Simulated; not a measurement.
# Molecular dynamics of CH₄BClO (part 1 of 2)

- system: CH₄BClO
- method: RKS PBE0/6-31G*

It belongs to a series of runs on one base structure; here: dynamics from the start.

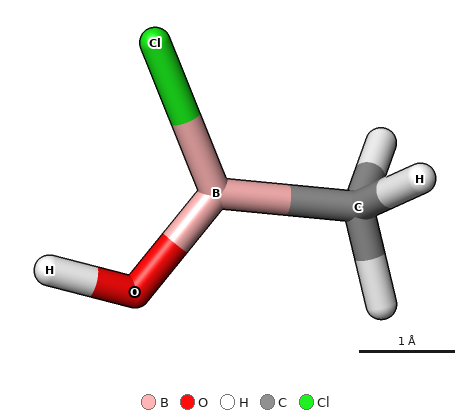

Fig. 1: The structure as given in the input (stick view, seen at a tilt). Bond lengths as drawn: B–C 1.56 Å, B–Cl 1.79 Å, B–O 1.35 Å, C–H 1.09 to 1.10 Å and H–O 0.97 Å.

### Input
```yaml
crystal:
  periodic: [false, false, false]
  atoms:
    - { symbol: B, position_ang: [0.01588, -0.072278, 0.011669] }
    - { symbol: O, position_ang: [-0.029145, 0.100694, 1.348404] }
    - { symbol: H, position_ang: [-0.925141, 0.023381, 1.704092] }
    - { symbol: C, position_ang: [1.362062, 0.006224, -0.774803] }
    - { symbol: H, position_ang: [1.56631, -0.943561, -1.283683] }
    - { symbol: H, position_ang: [1.309651, 0.768213, -1.561288] }
    - { symbol: H, position_ang: [2.203032, 0.237572, -0.11519] }
    - { symbol: Cl, position_ang: [-1.517848, -0.401745, -0.8579] }
basis:
  gaussian: { orbitals: "6-31G*" }
hamiltonian:
  xc: pbe0
md:
  timestep: 0.5
  n_steps: 150
  ensemble: nvt_langevin
  temperature: 2000.0
  initial_velocities: maxwell_boltzmann
  seed: 978375
  friction: 0.005
```

Machine: 1 thread of Arm Neoverse V1, 24 GiB of memory available, shared host.

Command:
```bash
dft run input.yaml --threads 1 --pin off --max-ram 2048MiB --backend cpu --events-out ev --progress --plain --runs-dir out
```

### Log
```
Engine: dft, aarch64-unknown-linux-gnu
Functional definition: PBE0
  parameter a = 0.25
  parameter kappa = 0.804
  parameter beta = 0.06672455060314922
  exchange = (1 - a)*pbe_x(kappa = kappa, mu = beta*pi^2/3) + a*exact_x
  correlation = pbe_c(beta = beta)
792 factors; integrals over basis functions are off by at most 3.7e-4 eV
mean field evaluation 1: about -16336.8436 eV, gradient 5.2e1 eV
mean field evaluation 2: about -16333.1209 eV, gradient 6.8e1 eV
mean field evaluation 4: about -16342.0219 eV, gradient 1.5e0 eV
mean field evaluation 8: about -16342.0409 eV, gradient 1.1e-1 eV
mean field evaluation 16: about -16342.0409 eV, gradient 2.0e-5 eV
mean field -16342.04094157 eV, -600.5589275695 hartree, gradient 2.0e-5 eV, S^2 0.000000; 0 other end points of the search recorded, 0 dependent functions left out
the calculation of the forces begins
reference -16342.04095789 eV, -600.5589281691 hartree; 20, 20 occupied and 52, 52 virtual orbitals, 792 factors
md step     0: t =     0.00 fs  T =  1750.0 K  F+E_penalty+E_count = -16342.04094157 eV  E_kin = 1.809640 eV  (25 SCF iters)
these checks for a lower state are left out or cut short: starts, cluster_reference, orbital_swaps, neighbouring_geometries, increment
792 factors; integrals over basis functions are off by at most 3.7e-4 eV
mean field -16342.01839950 eV, -600.5580991637 hartree, gradient 1.0e-5 eV, S^2 0.000000; 0 other end points of the search recorded, 0 dependent functions left out
the calculation of the forces begins
reference -16342.01841588 eV, -600.5580997657 hartree; 20, 20 occupied and 52, 52 virtual orbitals, 792 factors
md step     1: t =     0.50 fs  T =  1722.9 K  F+E_penalty+E_count = -16342.01839950 eV  E_kin = 1.781627 eV  (29 SCF iters)
[... from here on the SCF iterations and repeated set-up lines of each step are left out, up to the last step ...]
md step     2: t =     1.00 fs  T =  1623.4 K  F+E_penalty+E_count = -16341.95622814 eV  E_kin = 1.678768 eV  (29 SCF iters)
md step     3: t =     1.50 fs  T =  1605.6 K  F+E_penalty+E_count = -16341.86435677 eV  E_kin = 1.660313 eV  (29 SCF iters)
md step     4: t =     2.00 fs  T =  1501.4 K  F+E_penalty+E_count = -16341.75411887 eV  E_kin = 1.552574 eV  (29 SCF iters)
md step     5: t =     2.50 fs  T =  1397.9 K  F+E_penalty+E_count = -16341.63746698 eV  E_kin = 1.445498 eV  (29 SCF iters)
md step     6: t =     3.00 fs  T =  1293.5 K  F+E_penalty+E_count = -16341.51927346 eV  E_kin = 1.337631 eV  (29 SCF iters)
md step     7: t =     3.50 fs  T =  1161.2 K  F+E_penalty+E_count = -16341.40473093 eV  E_kin = 1.200779 eV  (29 SCF iters)
md step     8: t =     4.00 fs  T =  1056.7 K  F+E_penalty+E_count = -16341.30374424 eV  E_kin = 1.092711 eV  (29 SCF iters)
md step     9: t =     4.50 fs  T =   973.9 K  F+E_penalty+E_count = -16341.22017471 eV  E_kin = 1.007061 eV  (29 SCF iters)
md step    10: t =     5.00 fs  T =   945.6 K  F+E_penalty+E_count = -16341.15205070 eV  E_kin = 0.977821 eV  (29 SCF iters)
md step    11: t =     5.50 fs  T =   865.2 K  F+E_penalty+E_count = -16341.09873918 eV  E_kin = 0.894681 eV  (29 SCF iters)
md step    12: t =     6.00 fs  T =   800.8 K  F+E_penalty+E_count = -16341.05747547 eV  E_kin = 0.828120 eV  (29 SCF iters)
md step    13: t =     6.50 fs  T =   746.5 K  F+E_penalty+E_count = -16341.03283988 eV  E_kin = 0.771976 eV  (29 SCF iters)
md step    14: t =     7.00 fs  T =   761.1 K  F+E_penalty+E_count = -16341.03293491 eV  E_kin = 0.787033 eV  (29 SCF iters)
md step    15: t =     7.50 fs  T =   789.8 K  F+E_penalty+E_count = -16341.05050870 eV  E_kin = 0.816753 eV  (29 SCF iters)
md step    16: t =     8.00 fs  T =   785.6 K  F+E_penalty+E_count = -16341.07861591 eV  E_kin = 0.812358 eV  (29 SCF iters)
md step    17: t =     8.50 fs  T =   784.9 K  F+E_penalty+E_count = -16341.10887360 eV  E_kin = 0.811671 eV  (26 SCF iters)
md step    18: t =     9.00 fs  T =   807.6 K  F+E_penalty+E_count = -16341.13243701 eV  E_kin = 0.835112 eV  (29 SCF iters)
md step    19: t =     9.50 fs  T =   878.4 K  F+E_penalty+E_count = -16341.14220878 eV  E_kin = 0.908346 eV  (29 SCF iters)
md step    20: t =    10.00 fs  T =   828.3 K  F+E_penalty+E_count = -16341.13045476 eV  E_kin = 0.856571 eV  (29 SCF iters)
md step    21: t =    10.50 fs  T =   772.1 K  F+E_penalty+E_count = -16341.09672070 eV  E_kin = 0.798440 eV  (29 SCF iters)
md step    22: t =    11.00 fs  T =   741.2 K  F+E_penalty+E_count = -16341.05516853 eV  E_kin = 0.766468 eV  (29 SCF iters)
md step    23: t =    11.50 fs  T =   716.4 K  F+E_penalty+E_count = -16341.01827267 eV  E_kin = 0.740796 eV  (29 SCF iters)
md step    24: t =    12.00 fs  T =   685.8 K  F+E_penalty+E_count = -16340.99377864 eV  E_kin = 0.709135 eV  (29 SCF iters)
md step    25: t =    12.50 fs  T =   648.1 K  F+E_penalty+E_count = -16340.98225365 eV  E_kin = 0.670168 eV  (29 SCF iters)
md step    26: t =    13.00 fs  T =   551.9 K  F+E_penalty+E_count = -16340.98060816 eV  E_kin = 0.570678 eV  (29 SCF iters)
md step    27: t =    13.50 fs  T =   596.6 K  F+E_penalty+E_count = -16340.98371132 eV  E_kin = 0.616900 eV  (29 SCF iters)
md step    28: t =    14.00 fs  T =   644.2 K  F+E_penalty+E_count = -16340.98400078 eV  E_kin = 0.666137 eV  (29 SCF iters)
md step    29: t =    14.50 fs  T =   611.1 K  F+E_penalty+E_count = -16340.97815922 eV  E_kin = 0.631895 eV  (29 SCF iters)
md step    30: t =    15.00 fs  T =   622.0 K  F+E_penalty+E_count = -16340.96832433 eV  E_kin = 0.643153 eV  (29 SCF iters)
md step    31: t =    15.50 fs  T =   621.0 K  F+E_penalty+E_count = -16340.96360735 eV  E_kin = 0.642176 eV  (29 SCF iters)
md step    32: t =    16.00 fs  T =   594.4 K  F+E_penalty+E_count = -16340.97498064 eV  E_kin = 0.614621 eV  (30 SCF iters)
md step    33: t =    16.50 fs  T =   637.4 K  F+E_penalty+E_count = -16341.01595964 eV  E_kin = 0.659124 eV  (30 SCF iters)
md step    34: t =    17.00 fs  T =   678.9 K  F+E_penalty+E_count = -16341.08479832 eV  E_kin = 0.702011 eV  (30 SCF iters)
md step    35: t =    17.50 fs  T =   701.0 K  F+E_penalty+E_count = -16341.16423580 eV  E_kin = 0.724869 eV  (26 SCF iters)
md step    36: t =    18.00 fs  T =   769.9 K  F+E_penalty+E_count = -16341.24453686 eV  E_kin = 0.796184 eV  (29 SCF iters)
md step    37: t =    18.50 fs  T =   850.1 K  F+E_penalty+E_count = -16341.31808367 eV  E_kin = 0.879078 eV  (29 SCF iters)
md step    38: t =    19.00 fs  T =   906.7 K  F+E_penalty+E_count = -16341.37967257 eV  E_kin = 0.937640 eV  (29 SCF iters)
md step    39: t =    19.50 fs  T =   975.7 K  F+E_penalty+E_count = -16341.43292196 eV  E_kin = 1.008989 eV  (29 SCF iters)
md step    40: t =    20.00 fs  T =  1027.4 K  F+E_penalty+E_count = -16341.47491746 eV  E_kin = 1.062394 eV  (29 SCF iters)
md step    41: t =    20.50 fs  T =  1068.7 K  F+E_penalty+E_count = -16341.50591335 eV  E_kin = 1.105070 eV  (29 SCF iters)
md step    42: t =    21.00 fs  T =  1074.9 K  F+E_penalty+E_count = -16341.52501946 eV  E_kin = 1.111488 eV  (29 SCF iters)
md step    43: t =    21.50 fs  T =  1016.3 K  F+E_penalty+E_count = -16341.53313493 eV  E_kin = 1.050978 eV  (29 SCF iters)
md step    44: t =    22.00 fs  T =  1061.7 K  F+E_penalty+E_count = -16341.54065619 eV  E_kin = 1.097880 eV  (29 SCF iters)
md step    45: t =    22.50 fs  T =  1085.1 K  F+E_penalty+E_count = -16341.54537106 eV  E_kin = 1.122121 eV  (29 SCF iters)
md step    46: t =    23.00 fs  T =  1027.7 K  F+E_penalty+E_count = -16341.54118036 eV  E_kin = 1.062719 eV  (29 SCF iters)
md step    47: t =    23.50 fs  T =   996.2 K  F+E_penalty+E_count = -16341.52454065 eV  E_kin = 1.030162 eV  (29 SCF iters)
md step    48: t =    24.00 fs  T =   962.5 K  F+E_penalty+E_count = -16341.49351141 eV  E_kin = 0.995348 eV  (29 SCF iters)
md step    49: t =    24.50 fs  T =   900.2 K  F+E_penalty+E_count = -16341.45613765 eV  E_kin = 0.930918 eV  (29 SCF iters)
md step    50: t =    25.00 fs  T =   805.8 K  F+E_penalty+E_count = -16341.42209405 eV  E_kin = 0.833213 eV  (29 SCF iters)
md step    51: t =    25.50 fs  T =   764.6 K  F+E_penalty+E_count = -16341.40129945 eV  E_kin = 0.790608 eV  (29 SCF iters)
md step    52: t =    26.00 fs  T =   770.4 K  F+E_penalty+E_count = -16341.39500104 eV  E_kin = 0.796608 eV  (29 SCF iters)
md step    53: t =    26.50 fs  T =   777.7 K  F+E_penalty+E_count = -16341.39151501 eV  E_kin = 0.804225 eV  (27 SCF iters)
md step    54: t =    27.00 fs  T =   742.2 K  F+E_penalty+E_count = -16341.38597518 eV  E_kin = 0.767486 eV  (29 SCF iters)
md step    55: t =    27.50 fs  T =   752.6 K  F+E_penalty+E_count = -16341.37930303 eV  E_kin = 0.778205 eV  (29 SCF iters)
md step    56: t =    28.00 fs  T =   782.0 K  F+E_penalty+E_count = -16341.37314229 eV  E_kin = 0.808638 eV  (29 SCF iters)
md step    57: t =    28.50 fs  T =   797.2 K  F+E_penalty+E_count = -16341.37007017 eV  E_kin = 0.824336 eV  (29 SCF iters)
md step    58: t =    29.00 fs  T =   810.2 K  F+E_penalty+E_count = -16341.36976768 eV  E_kin = 0.837829 eV  (29 SCF iters)
md step    59: t =    29.50 fs  T =   862.1 K  F+E_penalty+E_count = -16341.37519032 eV  E_kin = 0.891518 eV  (29 SCF iters)
md step    60: t =    30.00 fs  T =   853.0 K  F+E_penalty+E_count = -16341.38912807 eV  E_kin = 0.882064 eV  (29 SCF iters)
md step    61: t =    30.50 fs  T =   849.8 K  F+E_penalty+E_count = -16341.41454206 eV  E_kin = 0.878767 eV  (29 SCF iters)
md step    62: t =    31.00 fs  T =   797.9 K  F+E_penalty+E_count = -16341.44565346 eV  E_kin = 0.825117 eV  (29 SCF iters)
md step    63: t =    31.50 fs  T =   804.1 K  F+E_penalty+E_count = -16341.47535852 eV  E_kin = 0.831508 eV  (29 SCF iters)
md step    64: t =    32.00 fs  T =   838.3 K  F+E_penalty+E_count = -16341.49851574 eV  E_kin = 0.866842 eV  (29 SCF iters)
md step    65: t =    32.50 fs  T =   871.2 K  F+E_penalty+E_count = -16341.49702902 eV  E_kin = 0.900857 eV  (29 SCF iters)
md step    66: t =    33.00 fs  T =   789.7 K  F+E_penalty+E_count = -16341.47446977 eV  E_kin = 0.816571 eV  (29 SCF iters)
md step    67: t =    33.50 fs  T =   770.4 K  F+E_penalty+E_count = -16341.44928593 eV  E_kin = 0.796686 eV  (29 SCF iters)
md step    68: t =    34.00 fs  T =   745.8 K  F+E_penalty+E_count = -16341.43606916 eV  E_kin = 0.771191 eV  (29 SCF iters)
md step    69: t =    34.50 fs  T =   705.2 K  F+E_penalty+E_count = -16341.43708199 eV  E_kin = 0.729202 eV  (29 SCF iters)
md step    70: t =    35.00 fs  T =   652.8 K  F+E_penalty+E_count = -16341.44460852 eV  E_kin = 0.675078 eV  (29 SCF iters)
md step    71: t =    35.50 fs  T =   630.1 K  F+E_penalty+E_count = -16341.44819785 eV  E_kin = 0.651553 eV  (29 SCF iters)
md step    72: t =    36.00 fs  T =   660.5 K  F+E_penalty+E_count = -16341.44680085 eV  E_kin = 0.683046 eV  (26 SCF iters)
md step    73: t =    36.50 fs  T =   635.0 K  F+E_penalty+E_count = -16341.44159958 eV  E_kin = 0.656687 eV  (29 SCF iters)
md step    74: t =    37.00 fs  T =   683.3 K  F+E_penalty+E_count = -16341.43347604 eV  E_kin = 0.706544 eV  (29 SCF iters)
md step    75: t =    37.50 fs  T =   746.3 K  F+E_penalty+E_count = -16341.42585522 eV  E_kin = 0.771708 eV  (29 SCF iters)
md step    76: t =    38.00 fs  T =   711.2 K  F+E_penalty+E_count = -16341.42528533 eV  E_kin = 0.735474 eV  (29 SCF iters)
md step    77: t =    38.50 fs  T =   755.6 K  F+E_penalty+E_count = -16341.43246986 eV  E_kin = 0.781310 eV  (29 SCF iters)
md step    78: t =    39.00 fs  T =   749.0 K  F+E_penalty+E_count = -16341.45136140 eV  E_kin = 0.774547 eV  (29 SCF iters)
md step    79: t =    39.50 fs  T =   735.4 K  F+E_penalty+E_count = -16341.48560202 eV  E_kin = 0.760480 eV  (30 SCF iters)
md step    80: t =    40.00 fs  T =   817.7 K  F+E_penalty+E_count = -16341.53038894 eV  E_kin = 0.845554 eV  (30 SCF iters)
md step    81: t =    40.50 fs  T =   869.0 K  F+E_penalty+E_count = -16341.57568786 eV  E_kin = 0.898658 eV  (30 SCF iters)
md step    82: t =    41.00 fs  T =   834.7 K  F+E_penalty+E_count = -16341.60996440 eV  E_kin = 0.863198 eV  (30 SCF iters)
md step    83: t =    41.50 fs  T =   785.6 K  F+E_penalty+E_count = -16341.62754503 eV  E_kin = 0.812409 eV  (29 SCF iters)
md step    84: t =    42.00 fs  T =   794.9 K  F+E_penalty+E_count = -16341.62887799 eV  E_kin = 0.821985 eV  (29 SCF iters)
md step    85: t =    42.50 fs  T =   790.2 K  F+E_penalty+E_count = -16341.61150668 eV  E_kin = 0.817147 eV  (29 SCF iters)
md step    86: t =    43.00 fs  T =   735.2 K  F+E_penalty+E_count = -16341.58493334 eV  E_kin = 0.760214 eV  (29 SCF iters)
md step    87: t =    43.50 fs  T =   672.0 K  F+E_penalty+E_count = -16341.56784128 eV  E_kin = 0.694903 eV  (28 SCF iters)
md step    88: t =    44.00 fs  T =   680.8 K  F+E_penalty+E_count = -16341.56871589 eV  E_kin = 0.703963 eV  (28 SCF iters)
md step    89: t =    44.50 fs  T =   736.3 K  F+E_penalty+E_count = -16341.59098786 eV  E_kin = 0.761444 eV  (28 SCF iters)
md step    90: t =    45.00 fs  T =   695.4 K  F+E_penalty+E_count = -16341.61789446 eV  E_kin = 0.719064 eV  (26 SCF iters)
md step    91: t =    45.50 fs  T =   666.4 K  F+E_penalty+E_count = -16341.62640343 eV  E_kin = 0.689161 eV  (28 SCF iters)
md step    92: t =    46.00 fs  T =   664.6 K  F+E_penalty+E_count = -16341.60479569 eV  E_kin = 0.687278 eV  (29 SCF iters)
md step    93: t =    46.50 fs  T =   643.7 K  F+E_penalty+E_count = -16341.55475871 eV  E_kin = 0.665631 eV  (29 SCF iters)
md step    94: t =    47.00 fs  T =   552.8 K  F+E_penalty+E_count = -16341.49502453 eV  E_kin = 0.571633 eV  (30 SCF iters)
md step    95: t =    47.50 fs  T =   542.0 K  F+E_penalty+E_count = -16341.44924219 eV  E_kin = 0.560491 eV  (30 SCF iters)
md step    96: t =    48.00 fs  T =   539.7 K  F+E_penalty+E_count = -16341.42812265 eV  E_kin = 0.558079 eV  (30 SCF iters)
md step    97: t =    48.50 fs  T =   533.8 K  F+E_penalty+E_count = -16341.44025423 eV  E_kin = 0.551965 eV  (30 SCF iters)
md step    98: t =    49.00 fs  T =   608.7 K  F+E_penalty+E_count = -16341.48143690 eV  E_kin = 0.629410 eV  (29 SCF iters)
md step    99: t =    49.50 fs  T =   614.4 K  F+E_penalty+E_count = -16341.53757868 eV  E_kin = 0.635350 eV  (29 SCF iters)
md step   100: t =    50.00 fs  T =   678.9 K  F+E_penalty+E_count = -16341.58617454 eV  E_kin = 0.702024 eV  (29 SCF iters)
md step   101: t =    50.50 fs  T =   722.4 K  F+E_penalty+E_count = -16341.60919359 eV  E_kin = 0.747006 eV  (29 SCF iters)
md step   102: t =    51.00 fs  T =   688.0 K  F+E_penalty+E_count = -16341.60157876 eV  E_kin = 0.711434 eV  (29 SCF iters)
md step   103: t =    51.50 fs  T =   688.4 K  F+E_penalty+E_count = -16341.58115181 eV  E_kin = 0.711809 eV  (29 SCF iters)
md step   104: t =    52.00 fs  T =   657.6 K  F+E_penalty+E_count = -16341.56959890 eV  E_kin = 0.680016 eV  (29 SCF iters)
md step   105: t =    52.50 fs  T =   711.3 K  F+E_penalty+E_count = -16341.57994757 eV  E_kin = 0.735520 eV  (29 SCF iters)
md step   106: t =    53.00 fs  T =   696.8 K  F+E_penalty+E_count = -16341.61303078 eV  E_kin = 0.720543 eV  (29 SCF iters)
md step   107: t =    53.50 fs  T =   674.2 K  F+E_penalty+E_count = -16341.65639358 eV  E_kin = 0.697195 eV  (29 SCF iters)
md step   108: t =    54.00 fs  T =   736.4 K  F+E_penalty+E_count = -16341.69419104 eV  E_kin = 0.761451 eV  (25 SCF iters)
md step   109: t =    54.50 fs  T =   796.1 K  F+E_penalty+E_count = -16341.71681542 eV  E_kin = 0.823183 eV  (29 SCF iters)
md step   110: t =    55.00 fs  T =   768.9 K  F+E_penalty+E_count = -16341.71551374 eV  E_kin = 0.795151 eV  (29 SCF iters)
md step   111: t =    55.50 fs  T =   775.6 K  F+E_penalty+E_count = -16341.69527814 eV  E_kin = 0.801997 eV  (29 SCF iters)
md step   112: t =    56.00 fs  T =   719.6 K  F+E_penalty+E_count = -16341.66647233 eV  E_kin = 0.744077 eV  (29 SCF iters)
md step   113: t =    56.50 fs  T =   705.0 K  F+E_penalty+E_count = -16341.63980342 eV  E_kin = 0.729043 eV  (29 SCF iters)
md step   114: t =    57.00 fs  T =   717.8 K  F+E_penalty+E_count = -16341.62696317 eV  E_kin = 0.742263 eV  (29 SCF iters)
md step   115: t =    57.50 fs  T =   757.6 K  F+E_penalty+E_count = -16341.62975359 eV  E_kin = 0.783434 eV  (29 SCF iters)
md step   116: t =    58.00 fs  T =   698.1 K  F+E_penalty+E_count = -16341.64021284 eV  E_kin = 0.721942 eV  (29 SCF iters)
md step   117: t =    58.50 fs  T =   710.3 K  F+E_penalty+E_count = -16341.64675526 eV  E_kin = 0.734554 eV  (29 SCF iters)
md step   118: t =    59.00 fs  T =   659.8 K  F+E_penalty+E_count = -16341.64523076 eV  E_kin = 0.682300 eV  (29 SCF iters)
md step   119: t =    59.50 fs  T =   713.8 K  F+E_penalty+E_count = -16341.63753183 eV  E_kin = 0.738140 eV  (29 SCF iters)
md step   120: t =    60.00 fs  T =   681.4 K  F+E_penalty+E_count = -16341.62342248 eV  E_kin = 0.704629 eV  (29 SCF iters)
md step   121: t =    60.50 fs  T =   705.2 K  F+E_penalty+E_count = -16341.61497550 eV  E_kin = 0.729223 eV  (29 SCF iters)
md step   122: t =    61.00 fs  T =   678.6 K  F+E_penalty+E_count = -16341.61505204 eV  E_kin = 0.701760 eV  (29 SCF iters)
md step   123: t =    61.50 fs  T =   737.4 K  F+E_penalty+E_count = -16341.61977078 eV  E_kin = 0.762573 eV  (29 SCF iters)
md step   124: t =    62.00 fs  T =   721.2 K  F+E_penalty+E_count = -16341.61788717 eV  E_kin = 0.745828 eV  (29 SCF iters)
md step   125: t =    62.50 fs  T =   714.0 K  F+E_penalty+E_count = -16341.60171021 eV  E_kin = 0.738314 eV  (29 SCF iters)
md step   126: t =    63.00 fs  T =   718.2 K  F+E_penalty+E_count = -16341.57049455 eV  E_kin = 0.742689 eV  (26 SCF iters)
md step   127: t =    63.50 fs  T =   713.3 K  F+E_penalty+E_count = -16341.53083947 eV  E_kin = 0.737651 eV  (29 SCF iters)
md step   128: t =    64.00 fs  T =   668.6 K  F+E_penalty+E_count = -16341.49624276 eV  E_kin = 0.691378 eV  (29 SCF iters)
md step   129: t =    64.50 fs  T =   642.6 K  F+E_penalty+E_count = -16341.47665892 eV  E_kin = 0.664496 eV  (29 SCF iters)
md step   130: t =    65.00 fs  T =   660.0 K  F+E_penalty+E_count = -16341.47182944 eV  E_kin = 0.682448 eV  (29 SCF iters)
md step   131: t =    65.50 fs  T =   676.2 K  F+E_penalty+E_count = -16341.47315017 eV  E_kin = 0.699244 eV  (29 SCF iters)
md step   132: t =    66.00 fs  T =   669.9 K  F+E_penalty+E_count = -16341.47088302 eV  E_kin = 0.692686 eV  (29 SCF iters)
md step   133: t =    66.50 fs  T =   719.4 K  F+E_penalty+E_count = -16341.45910463 eV  E_kin = 0.743915 eV  (29 SCF iters)
md step   134: t =    67.00 fs  T =   734.0 K  F+E_penalty+E_count = -16341.43047123 eV  E_kin = 0.758999 eV  (29 SCF iters)
md step   135: t =    67.50 fs  T =   657.6 K  F+E_penalty+E_count = -16341.38416601 eV  E_kin = 0.679999 eV  (29 SCF iters)
md step   136: t =    68.00 fs  T =   595.4 K  F+E_penalty+E_count = -16341.32727864 eV  E_kin = 0.615710 eV  (29 SCF iters)
md step   137: t =    68.50 fs  T =   558.3 K  F+E_penalty+E_count = -16341.27577720 eV  E_kin = 0.577340 eV  (30 SCF iters)
md step   138: t =    69.00 fs  T =   521.1 K  F+E_penalty+E_count = -16341.23926202 eV  E_kin = 0.538822 eV  (30 SCF iters)
md step   139: t =    69.50 fs  T =   532.5 K  F+E_penalty+E_count = -16341.22129555 eV  E_kin = 0.550683 eV  (30 SCF iters)
md step   140: t =    70.00 fs  T =   539.8 K  F+E_penalty+E_count = -16341.22749504 eV  E_kin = 0.558191 eV  (30 SCF iters)
md step   141: t =    70.50 fs  T =   541.8 K  F+E_penalty+E_count = -16341.24983086 eV  E_kin = 0.560316 eV  (30 SCF iters)
md step   142: t =    71.00 fs  T =   568.3 K  F+E_penalty+E_count = -16341.28065207 eV  E_kin = 0.587653 eV  (29 SCF iters)
md step   143: t =    71.50 fs  T =   633.4 K  F+E_penalty+E_count = -16341.31647251 eV  E_kin = 0.654976 eV  (29 SCF iters)
md step   144: t =    72.00 fs  T =   709.6 K  F+E_penalty+E_count = -16341.35866084 eV  E_kin = 0.733832 eV  (26 SCF iters)
md step   145: t =    72.50 fs  T =   727.0 K  F+E_penalty+E_count = -16341.40506894 eV  E_kin = 0.751795 eV  (30 SCF iters)
md step   146: t =    73.00 fs  T =   773.5 K  F+E_penalty+E_count = -16341.45372401 eV  E_kin = 0.799835 eV  (29 SCF iters)
md step   147: t =    73.50 fs  T =   791.1 K  F+E_penalty+E_count = -16341.48958853 eV  E_kin = 0.818078 eV  (28 SCF iters)
md step   148: t =    74.00 fs  T =   834.0 K  F+E_penalty+E_count = -16341.50177291 eV  E_kin = 0.862390 eV  (29 SCF iters)
```

Time and hardware: the PBE0/6-31G* dynamics run behind this (8 atoms in its input) took 6.8 min (wall time) on one thread of Arm Neoverse V1. The machine was shared, and the program was a development build.
